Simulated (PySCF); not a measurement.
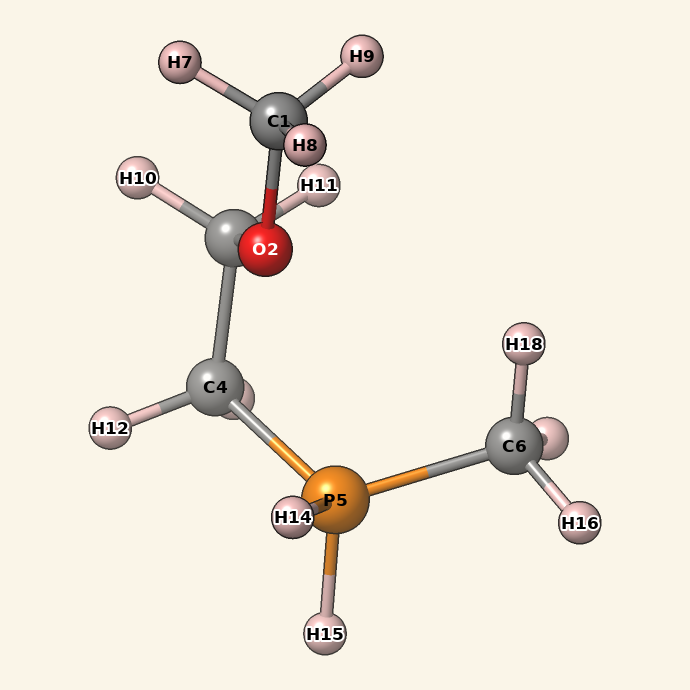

C3 lies behind O2. The molecule seen a little off the O2–C3 bond, O2 in front. Atoms fade into the background with distance from the viewer. The species has charge +1 and is a spin singlet. Computed geometry: PBE0-D3(BJ)/def2-SVP optimisation. No frequency run is at hand to confirm it as a minimum.

Q: What is the torsion angle C1–O2–C3–C4? The sign is positive where the front bond must turn clockwise to cover the back bond.

A: −176°, antiperiplanar (anti).

Time and hardware: the PBE0-D3(BJ)/def2-SVP geometry optimisation behind this (18 atoms in its input) took 1.7 min of wall time on one thread of Arm Neoverse V1, with a peak memory of 0.6 GiB. The host was shared with other jobs.
